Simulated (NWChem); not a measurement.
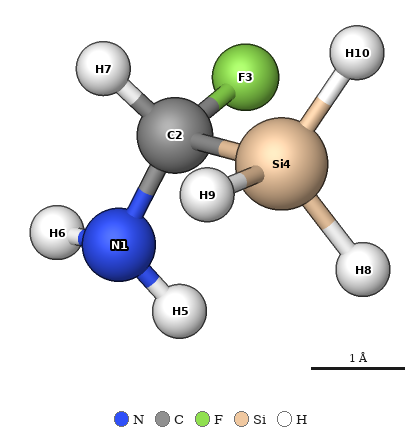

Figure 1. The structure (ball-and-stick view, seen at a tilt; atoms are numbered from 1 in the order of the input). Bond lengths as drawn: C–F 1.42 Å, C–H 1.09 Å, C–N 1.40 Å, C–Si 1.91 Å, H–N 1.01 Å and H–Si 1.48 to 1.49 Å.

**Single-point calculation, with input and output: CH6FNSi (charge +1)**

System: CH6FNSi, charge +1, multiplicity 2.
Method: PBE/cc-pVDZ, UKS (NWChem 7.3.0).

The run did not end well. The geometry is that of the parent species in another charge or spin state. The geometry comes from this level: PBE0-D4/def2-TZVP.

### Input
```python
from ase import Atoms
from ase.calculators.nwchem import NWChem

mol = Atoms(['N', 'C', 'F', 'Si', 'H', 'H', 'H', 'H', 'H', 'H'], positions=[
    [-0.709300, 1.106200, -0.683700],
    [0.455500, 0.478500, -0.215300],
    [1.309800, 0.039200, -1.266300],
    [0.043500, -1.040200, 0.858700],
    [-1.314600, 0.492200, -1.210300],
    [-0.533600, 1.953500, -1.206700],
    [1.050900, 1.206200, 0.345400],
    [-0.942300, -1.872100, 0.117600],
    [-0.551100, -0.588800, 2.142400],
    [1.274200, -1.825900, 1.121100],
])

calc = NWChem(
    label='ch6fnsi',
    theory='dft',
    memory='2200 mb',
    basis='cc-pVDZ',
    basispar='spherical bse',
    charge=1,
    dft={'xc': 'xpbe96 cpbe96', 'mult': '2', 'grid': 'fine', 'convergence': 'energy 1e-08', 'iterations': '100', 'mulliken': None},
    task='energy',
)
mol.calc = calc

e = mol.get_potential_energy()
print(f"E = {e:.6f} eV")
```

### File ch6fnsi.nwi
```
title "ch6fnsi"

permanent_dir ch6fnsi

scratch_dir ch6fnsi

start ch6fnsi

geometry units angstrom nocenter noautosym noautoz
  N  -7.0930000000000004e-01 1.1062000000000001e+00 -6.8369999999999997e-01
  C  4.5550000000000002e-01 4.7849999999999998e-01 -2.1529999999999999e-01
  F  1.3098000000000001e+00 3.9199999999999999e-02 -1.2663000000000000e+00
  Si 4.3499999999999997e-02 -1.0402000000000000e+00 8.5870000000000002e-01
  H  -1.3146000000000000e+00 4.9220000000000003e-01 -1.2102999999999999e+00
  H  -5.3359999999999996e-01 1.9535000000000000e+00 -1.2067000000000001e+00
  H  1.0508999999999999e+00 1.2061999999999999e+00 3.4539999999999998e-01
  H  -9.4230000000000003e-01 -1.8721000000000001e+00 1.1760000000000000e-01
  H  -5.5110000000000003e-01 -5.8879999999999999e-01 2.1423999999999999e+00
  H  1.2742000000000000e+00 -1.8259000000000001e+00 1.1211000000000000e+00
end

charge 1

memory 2200 mb

basis spherical bse noprint
   * library cc-pVDZ
end

dft
  xc xpbe96 cpbe96
  mult 2
  grid fine
  convergence energy 1e-08
  iterations 100
  mulliken
end

task dft energy
```

Hardware: 1 thread of AMD EPYC (Zen 3), 24 GiB of memory available, shared host.

Launched with:
```bash
export ASE_NWCHEM_COMMAND="nwchem PREFIX.nwi > PREFIX.nwo"
python run.py
```

### What the run reported

| quantity | value |
| --- | --- |
| outcome | stopped at the time limit |
| basis functions | 90 |
| wall time | 5.5 min |
| peak memory | 0.076 GiB |

The run was cut off by its time limit, so the output is incomplete.
